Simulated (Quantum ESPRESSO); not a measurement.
# 1T-SnSSe, 1 layer: a series in biaxial strain, part 4 of 9

What law, if any, do the results for 1T-SnSSe, 1 layer follow against biaxial strain?

Quantum ESPRESSO 7.5; plane-wave DFT, PBE, GBRV ultrasoft pseudopotentials.

So far. Step 2 (Variable-cell relaxation of the reference):  The last row is no step: it is a fresh SCF in the final cell with a new plane-wave basis, +5 meV from the row before. Step 3 (Relaxing the ions, -4 %): The relaxation lowers the energy by 9 meV an atom.

### Step 6. Band structure, -4 %

Bands along a path place the edges.

m0.bands.in

```
&control
  prefix = 'm0.bands'
  outdir = './out'
  pseudo_dir = './pseudo'
  calculation = 'bands'
  tefield = .true.
  dipfield = .true.
/
&system
  ibrav = 0
  nat = 3
  ntyp = 3
  ecutwfc = 40
  ecutrho = 200
  occupations = 'smearing'
  smearing = 'fd'
  degauss = 0.002
  edir = 3
  emaxpos = 0.97
  eopreg = 0.04
  eamp = 0.0
  nbnd = 19
/
&electrons
  conv_thr = 1e-07
  mixing_beta = 0.4
  electron_maxstep = 120
  mixing_mode = 'plain'
/
ATOMIC_SPECIES
  Se  78.9710  se_pbe_v1.uspp.F.UPF
  Sn  118.7100  sn_pbe_v1.4.uspp.F.UPF
  S   32.0600  s_pbe_v1.4.uspp.F.UPF
CELL_PARAMETERS angstrom
  3.61141231776000 0.00000000000000 0.00000000000000
  -1.80570615840000 3.12757481088000 0.00000000000000
  0.00000000000000 0.00000000000000 17.04787102000000
ATOMIC_POSITIONS crystal
  Se  0.666666666700 0.333333333300 0.407488594400
  Sn  0.000000000000 0.000000000000 0.505624506800
  S   0.333333333300 0.666666666700 0.594483643200
K_POINTS crystal_b
4
  0.0000000000 0.0000000000 0.0000000000 12
  0.5000000000 0.0000000000 0.0000000000 12
  0.3333333333 0.3333333333 0.0000000000 12
  0.0000000000 0.0000000000 0.0000000000 1
```

Run with:

```sh
$ cp -r out/m0.scf.save out/m0.bands.save
$ cp out/m0.scf.xml out/m0.bands.xml
$ OMP_NUM_THREADS=1 mpirun -n 4 pw.x -nk 4 -in m0.bands.in > m0.bands.out
```

Output:

```text
[banner, memory and clock lines left out]
Program PWSCF v.7.5 starts

          URL

     Presently no symmetry can be used with electric field

     Atomic positions and unit cell read from directory:
     ./out/m0.bands.save/

     G-vector sticks info

     bravais-lattice index     =            0
     lattice parameter (alat)  =       6.8246  a.u.
     unit-cell volume          =    1299.4259 (a.u.)^3
     number of atoms/cell      =            3
     number of atomic types    =            3
     number of electrons       =        26.00
     number of Kohn-Sham states=           19
     kinetic-energy cutoff     =      40.0000  Ry
     charge density cutoff     =     200.0000  Ry
     Exchange-correlation=  SLA  PW   PBX  PBC
                           (   1   4   3   4   0   0   0)

     celldm(1)=   6.824580  celldm(2)=   0.000000  celldm(3)=   0.000000
     celldm(4)=   0.000000  celldm(5)=   0.000000  celldm(6)=   0.000000

     crystal axes: (cart. coord. in units of alat)
               a(1) = (   1.000000   0.000000   0.000000 )
               a(2) = (  -0.500000   0.866025   0.000000 )
               a(3) = (   0.000000   0.000000   4.720555 )

     reciprocal axes: (cart. coord. in units 2 pi/alat)
               b(1) = (  1.000000  0.577350 -0.000000 )
               b(2) = (  0.000000  1.154701  0.000000 )
               b(3) = (  0.000000 -0.000000  0.211839 )

     PseudoPot. # 1 for Se read from file:
     ./pseudo/se_pbe_v1.uspp.F.UPF
     Pseudo is Ultrasoft + core correction, Zval =  6.0
     Generated by new atomic code, or converted to UPF format
     Using radial grid of  877 points,  6 beta functions with:
                l(1) =   0
                l(2) =   0
                l(3) =   1
                l(4) =   1
                l(5) =   2
                l(6) =   2
     Q(r) pseudized with  8 coefficients,  rinner =    1.300   1.300   1.300
                                                       1.300   1.300

     PseudoPot. # 2 for Sn read from file:
     ./pseudo/sn_pbe_v1.4.uspp.F.UPF
     Pseudo is Ultrasoft + core correction, Zval = 14.0
     Generated by new atomic code, or converted to UPF format
     Using radial grid of  891 points,  6 beta functions with:
                l(1) =   0
                l(2) =   0
                l(3) =   1
                l(4) =   1
                l(5) =   2
                l(6) =   2
     Q(r) pseudized with  8 coefficients,  rinner =    1.350   1.350   1.350
                                                       1.350   1.350

     PseudoPot. # 3 for S  read from file:
     ./pseudo/s_pbe_v1.4.uspp.F.UPF
     Pseudo is Ultrasoft + core correction, Zval =  6.0
     Generated by new atomic code, or converted to UPF format
     Using radial grid of  907 points,  6 beta functions with:
                l(1) =   0
                l(2) =   0
                l(3) =   1
                l(4) =   1
                l(5) =   2
                l(6) =   2
     Q(r) pseudized with  8 coefficients,  rinner =    1.300   1.300   1.300
                                                       1.300   1.300

     atomic species   valence    mass     pseudopotential
     Se                6.00    78.97100     Se( 1.00)
     Sn               14.00   118.71000     Sn( 1.00)
     S                 6.00    32.06000     S ( 1.00)

     No symmetry found

   Cartesian axes

     site n.     atom                  positions (alat units)
         1        Se     tau(   1) = (   0.5000000   0.2886751   1.9235724  )
         2        Sn     tau(   2) = (   0.0000000   0.0000000   2.3868284  )
         3        S      tau(   3) = (   0.0000000   0.5773503   2.8062928  )

     number of k points=    37  Fermi-Dirac smearing, width (Ry)=  0.0020
                       cart. coord. in units 2pi/alat
        k(    1) = (   0.0000000   0.0000000   0.0000000), wk =   0.0540541
        k(    2) = (   0.0416667   0.0240563   0.0000000), wk =   0.0540541
        k(    3) = (   0.0833333   0.0481125   0.0000000), wk =   0.0540541
        k(    4) = (   0.1250000   0.0721688   0.0000000), wk =   0.0540541
        k(    5) = (   0.1666667   0.0962250   0.0000000), wk =   0.0540541
        k(    6) = (   0.2083333   0.1202813   0.0000000), wk =   0.0540541
        k(    7) = (   0.2500000   0.1443376   0.0000000), wk =   0.0540541
        k(    8) = (   0.2916667   0.1683938   0.0000000), wk =   0.0540541
        k(    9) = (   0.3333333   0.1924501   0.0000000), wk =   0.0540541
        k(   10) = (   0.3750000   0.2165064   0.0000000), wk =   0.0540541
        k(   11) = (   0.4166667   0.2405626   0.0000000), wk =   0.0540541
        k(   12) = (   0.4583333   0.2646189   0.0000000), wk =   0.0540541
        k(   13) = (   0.5000000   0.2886751   0.0000000), wk =   0.0540541
        k(   14) = (   0.4861111   0.3127314   0.0000000), wk =   0.0540541
        k(   15) = (   0.4722222   0.3367877   0.0000000), wk =   0.0540541
        k(   16) = (   0.4583333   0.3608439   0.0000000), wk =   0.0540541
        k(   17) = (   0.4444444   0.3849002   0.0000000), wk =   0.0540541
        k(   18) = (   0.4305556   0.4089564   0.0000000), wk =   0.0540541
        k(   19) = (   0.4166667   0.4330127   0.0000000), wk =   0.0540541
        k(   20) = (   0.4027778   0.4570690   0.0000000), wk =   0.0540541
        k(   21) = (   0.3888889   0.4811252   0.0000000), wk =   0.0540541
        k(   22) = (   0.3750000   0.5051815   0.0000000), wk =   0.0540541
        k(   23) = (   0.3611111   0.5292377   0.0000000), wk =   0.0540541
        k(   24) = (   0.3472222   0.5532940   0.0000000), wk =   0.0540541
        k(   25) = (   0.3333333   0.5773503   0.0000000), wk =   0.0540541
        k(   26) = (   0.3055556   0.5292377   0.0000000), wk =   0.0540541
        k(   27) = (   0.2777778   0.4811252   0.0000000), wk =   0.0540541
        k(   28) = (   0.2500000   0.4330127   0.0000000), wk =   0.0540541
        k(   29) = (   0.2222222   0.3849002   0.0000000), wk =   0.0540541
        k(   30) = (   0.1944444   0.3367877   0.0000000), wk =   0.0540541
        k(   31) = (   0.1666667   0.2886751   0.0000000), wk =   0.0540541
        k(   32) = (   0.1388889   0.2405626   0.0000000), wk =   0.0540541
        k(   33) = (   0.1111111   0.1924501   0.0000000), wk =   0.0540541
        k(   34) = (   0.0833333   0.1443376   0.0000000), wk =   0.0540541
        k(   35) = (   0.0555556   0.0962250   0.0000000), wk =   0.0540541
        k(   36) = (   0.0277778   0.0481125   0.0000000), wk =   0.0540541
        k(   37) = (   0.0000000   0.0000000   0.0000000), wk =   0.0540541

     Dense  grid:    62161 G-vectors     FFT dimensions: (  32,  32, 150)

[...]
k = 0.1667 0.0962 0.0000 (  5534 PWs)   bands (ev):

   -22.4529 -22.4200 -22.3721 -22.3642 -22.3570 -14.9083 -13.4466  -7.1037
    -3.5584  -2.7646  -2.4448  -2.3479  -1.0562   1.4841   3.0967   4.2015
     4.5522   4.7244   5.0262

          k = 0.2083 0.1203 0.0000 (  5558 PWs)   bands (ev):

   -22.4609 -22.4116 -22.3780 -22.3579 -22.3568 -14.7358 -13.3256  -7.1468
    -4.1116  -2.9808  -2.6538  -2.5179  -1.1447   1.3025   3.1213   4.4536
     4.7127   4.8581   5.2993

          k = 0.2500 0.1443 0.0000 (  5550 PWs)   bands (ev):

   -22.4700 -22.4035 -22.3844 -22.3556 -22.3504 -14.5321 -13.1940  -7.2493
    -4.6131  -3.3529  -2.8599  -2.4633  -1.2376   1.0027   3.1775   4.4801
     4.8219   5.0469   5.5411

          k = 0.2917 0.1684 0.0000 (  5554 PWs)   bands (ev):

   -22.4796 -22.3969 -22.3904 -22.3529 -22.3429 -14.3028 -13.0628  -7.4269
    -5.0411  -3.6584  -3.0509  -2.3865  -1.3280   0.6711   3.2018   4.3681
     4.8750   5.1738   5.5649

          k = 0.3333 0.1925 0.0000 (  5568 PWs)   bands (ev):

   -22.4889 -22.3956 -22.3924 -22.3487 -22.3358 -14.0567 -12.9460  -7.6685
    -5.3962  -3.8550  -3.2177  -2.3220  -1.4098   0.3585   3.1835   4.2164
     4.8844   5.0455   5.7741

          k = 0.3750 0.2165 0.0000 (  5552 PWs)   bands (ev):

   -22.4971 -22.3999 -22.3898 -22.3438 -22.3296 -13.8072 -12.8592  -7.9329
    -5.6871  -3.9445  -3.3535  -2.2836  -1.4781   0.0959   3.1413   4.0842
     4.8175   4.8688   6.1291

          k = 0.4167 0.2406 0.0000 (  5564 PWs)   bands (ev):

   -22.5035 -22.4031 -22.3885 -22.3392 -22.3249 -13.5744 -12.8156  -8.1676
    -5.9113  -3.9586  -3.4537  -2.2746  -1.5294  -0.0971   3.0968   4.0039
     4.5910   4.8453   6.5587

          k = 0.4583 0.2646 0.0000 (  5574 PWs)   bands (ev):

   -22.5076 -22.4051 -22.3880 -22.3361 -22.3220 -13.3923 -12.8149  -8.3277
    -6.0552  -3.9412  -3.5150  -2.2836  -1.5612  -0.2123   3.0646   3.9819
     4.4121   4.8265   7.0418

          k = 0.5000 0.2887 0.0000 (  5578 PWs)   bands (ev):

   -22.5090 -22.4057 -22.3879 -22.3350 -22.3209 -13.3176 -12.8255  -8.3843
    -6.1051  -3.9303  -3.5356  -2.2901  -1.5720  -0.2501   3.0528   3.9868
     4.3377   4.8195   7.4887

          k = 0.4861 0.3127 0.0000 (  5578 PWs)   bands (ev):

   -22.5083 -22.4054 -22.3885 -22.3354 -22.3210 -13.3129 -12.8234  -8.3838
    -6.0976  -3.9332  -3.5789  -2.2868  -1.6103  -0.2101   3.0945   3.9996
     4.3643   4.7909   7.4971

          k = 0.4722 0.3368 0.0000 (  5576 PWs)   bands (ev):

   -22.5065 -22.4044 -22.3902 -22.3364 -22.3211 -13.2988 -12.8175  -8.3825
    -6.0752  -3.9444  -3.6979  -2.2783  -1.7159  -0.1020   3.2099   4.0398
     4.4410   4.7162   7.5220

          k = 0.4583 0.3608 0.0000 (  5562 PWs)   bands (ev):

   -22.5034 -22.4029 -22.3930 -22.3380 -22.3214 -13.2757 -12.8080  -8.3810
    -6.0380  -3.9807  -3.8563  -2.2677  -1.8669   0.0476   3.3714   4.1139
     4.5083   4.6756   7.5622

          k = 0.4444 0.3849 0.0000 (  5560 PWs)   bands (ev):

   -22.4994 -22.4007 -22.3967 -22.3403 -22.3217 -13.2441 -12.7960  -8.3801
    -5.9864  -4.1245  -3.9526  -2.2581  -2.0378   0.2106   3.5399   4.2204
     4.4297   4.8445   7.6163

          k = 0.4306 0.4090 0.0000 (  5573 PWs)   bands (ev):

   -22.4943 -22.4017 -22.3977 -22.3431 -22.3221 -13.2047 -12.7826  -8.3810
    -5.9206  -4.3366  -4.0115  -2.2585  -2.1974   0.3637   3.6810   4.2141
     4.4879   5.1145   7.6819

          k = 0.4167 0.4330 0.0000 (  5571 PWs)   bands (ev):

   -22.4886 -22.4072 -22.3945 -22.3463 -22.3226 -13.1588 -12.7694  -8.3849
    -5.8415  -4.5505  -4.0905  -2.3594  -2.2359   0.4910   3.7851   4.0970
     4.7171   5.4465   7.7538

          k = 0.4028 0.4571 0.0000 (  5577 PWs)   bands (ev):

   -22.4822 -22.4133 -22.3907 -22.3498 -22.3232 -13.1074 -12.7585  -8.3927
    -5.7499  -4.7472  -4.1997  -2.4640  -2.2378   0.5841   3.8595   3.9910
     4.9816   5.8234   7.8191

          k = 0.3889 0.4811 0.0000 (  5575 PWs)   bands (ev):

   -22.4755 -22.4200 -22.3865 -22.3536 -22.3237 -13.0521 -12.7520  -8.4047
    -5.6479  -4.9153  -4.3379  -2.5270  -2.2447   0.6422   3.8968   3.9291
     5.2367   6.2257   7.8481

          k = 0.3750 0.5052 0.0000 (  5563 PWs)   bands (ev):

   -22.4686 -22.4269 -22.3821 -22.3575 -22.3242 -12.9947 -12.7529  -8.4200
    -5.5394  -5.0457  -4.4959  -2.5510  -2.2594   0.6705   3.8611   3.9536
     5.4471   6.6289   7.8346

          k = 0.3611 0.5292 0.0000 (  5555 PWs)   bands (ev):

   -22.4618 -22.4338 -22.3776 -22.3615 -22.3247 -12.9372 -12.7639  -8.4362
    -5.4362  -5.1262  -4.6592  -2.5453  -2.2820   0.6782   3.8461   3.9683
     5.5880   6.9953   7.7815

          k = 0.3472 0.5533 0.0000 (  5577 PWs)   bands (ev):

   -22.4553 -22.4404 -22.3733 -22.3654 -22.3250 -12.8822 -12.7875  -8.4495
    -5.3693  -5.1349  -4.8069  -2.5239  -2.3083   0.6759   3.8539   3.9646
     5.6578   7.2634   7.7144

          k = 0.3333 0.5774 0.0000 (  5589 PWs)   bands (ev):

   -22.4511 -22.4446 -22.3693 -22.3693 -22.3251 -12.8413 -12.8169  -8.4550
    -5.3544  -5.1043  -4.8833  -2.5096  -2.3231   0.6733   3.8662   3.9546
     5.6757   7.3572   7.6897

          k = 0.3056 0.5292 0.0000 (  5561 PWs)   bands (ev):

   -22.4601 -22.4352 -22.3763 -22.3632 -22.3246 -12.9633 -12.7477  -8.4234
    -5.3970  -5.1611  -4.6586  -2.5819  -2.2537   0.6941   3.7814   4.0292
     5.6361   7.2015   7.5650

          k = 0.2778 0.4811 0.0000 (  5563 PWs)   bands (ev):

   -22.4689 -22.4250 -22.3819 -22.3603 -22.3235 -13.1677 -12.7109  -8.3127
    -5.4795  -5.0652  -4.3072  -2.7075  -2.1330   0.7667   3.6448   4.1487
     5.5474   6.9708   7.1593

          k = 0.2500 0.4330 0.0000 (  5559 PWs)   bands (ev):

   -22.4741 -22.4167 -22.3857 -22.3601 -22.3234 -13.4292 -12.7282  -8.1202
    -5.4567  -4.8966  -3.9328  -2.7866  -2.0315   0.8850   3.5554   4.2353
     5.4184   6.6711   6.7361

          k = 0.2222 0.3849 0.0000 (  5571 PWs)   bands (ev):

   -22.4754 -22.4111 -22.3874 -22.3610 -22.3258 -13.7235 -12.8006  -7.8691
    -5.2914  -4.7170  -3.5655  -2.7536  -1.9696   1.0302   3.5583   4.2417
     5.2554   6.2948   6.3449

          k = 0.1944 0.3368 0.0000 (  5545 PWs)   bands (ev):

   -22.4732 -22.4084 -22.3869 -22.3620 -22.3312 -14.0260 -12.9183  -7.6010
    -4.9906  -4.5297  -3.2307  -2.5918  -1.9340   1.1846   3.6542   4.1458
     5.0595   5.9385   6.0190

          k = 0.1667 0.2887 0.0000 (  5541 PWs)   bands (ev):

   -22.4683 -22.4089 -22.3842 -22.3624 -22.3392 -14.3164 -13.0649  -7.3661
    -4.5884  -4.2726  -2.9521  -2.3749  -1.8603   1.3371   3.7790   3.9847
     4.8344   5.6073   5.7827

          k = 0.1389 0.2406 0.0000 (  5517 PWs)   bands (ev):

   -22.4617 -22.4125 -22.3796 -22.3623 -22.3483 -14.5796 -13.2221  -7.2036
    -4.1465  -3.8531  -2.7762  -2.1953  -1.6627   1.4764   3.6912   3.9462
     4.6388   5.2887   5.5349

          k = 0.1111 0.1925 0.0000 (  5511 PWs)   bands (ev):

   -22.4546 -22.4185 -22.3736 -22.3636 -22.3553 -14.8052 -13.3730  -7.1208
    -3.6675  -3.2873  -2.7349  -2.0122  -1.3936   1.5692   3.5237   3.8354
     4.5518   4.9842   5.2301

          k = 0.0833 0.1443 0.0000 (  5515 PWs)   bands (ev):

   -22.4482 -22.4256 -22.3694 -22.3668 -22.3568 -14.9863 -13.5039  -7.0959
    -3.1309  -2.7847  -2.6768  -1.7915  -1.1507   1.5401   3.4841   3.5596
     4.4655   4.7072   4.9259

          k = 0.0556 0.0962 0.0000 (  5511 PWs)   bands (ev):

   -22.4432 -22.4323 -22.3744 -22.3613 -22.3565 -15.1184 -13.6045  -7.0999
    -2.8315  -2.5827  -2.2137  -1.4782  -0.9800   1.3420   3.1734   3.6283
     4.2626   4.5015   4.7213

          k = 0.0278 0.0481 0.0000 (  5493 PWs)   bands (ev):

   -22.4399 -22.4371 -22.3777 -22.3573 -22.3560 -15.1985 -13.6676  -7.1107
    -2.8723  -2.1269  -1.9922  -1.0751  -0.8933   1.0702   2.7718   3.8698
     4.0856   4.3428   4.6211

          k = 0.0000 0.0000 0.0000 (  5513 PWs)   bands (ev):

   -22.4389 -22.4389 -22.3788 -22.3559 -22.3559 -15.2254 -13.6891  -7.1156
    -2.8871  -1.9353  -1.9353  -0.8730  -0.8730   0.9332   2.5867   4.0250
     4.0250   4.2433   4.5892

     XML data file, pseudopotentials, collected wavefunctions

                                        0.00s GPU  (     683 calls)
[key lines of the parts left out:]
Dipole field         -0.0004 Ry au,
```

It took 51 s on 4 MPI ranks of Arm Neoverse N1, shared host; peak memory 0.31 GiB; 3.4 min of CPU time.

This step gave:

- valence top, on the run's zero: -0.8730 eV
- conduction bottom, on the run's zero: -0.2501 eV

Band numbers count within the set of bands kept for display. The electronic bands at the labelled points (eV, zero at the highest filled level of the SCF mesh; v1 is the highest filled band, c1 the lowest empty one):

```tsv
point	v4	v3	v2	v1	c1	c2	c3	c4
Γ	-1.06	-1.06	0.00	0.00	1.81	3.46	4.90	4.90
M	-3.06	-2.66	-1.42	-0.70	0.62	3.93	4.86	5.21
K	-4.23	-4.01	-1.64	-1.45	1.55	4.74	4.83	6.55
Γ	-1.06	-1.06	0.00	0.00	1.81	3.46	4.90	4.90
```

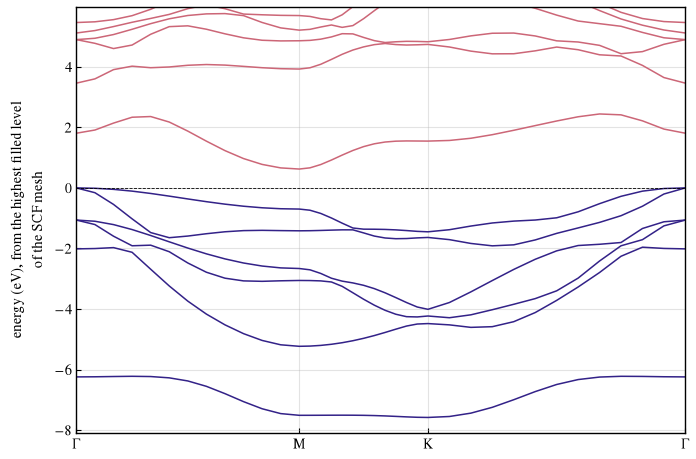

Electronic bands along the path; lines of filled and empty bands in two colours.

Along this path the valence top lies at Γ and the conduction bottom at M.

(Part 4 of 9 ends here.)

[Logs are printed without paths, hosts, clocks, repeated set-up lines and the standing remarks that a program may print on its own settings, such as how far it seeks lower states.]

[Hosts, paths, dates, database ids (printed as entryN), source tags and the programs' standing remarks are cut or masked in the printed files.]

[Maps of the electrostatic potential energy from the unnamed code leave out the sawtooth potential of an applied field or a dipole correction, so their vacuum need not be flat; planar profiles and work functions include it.]
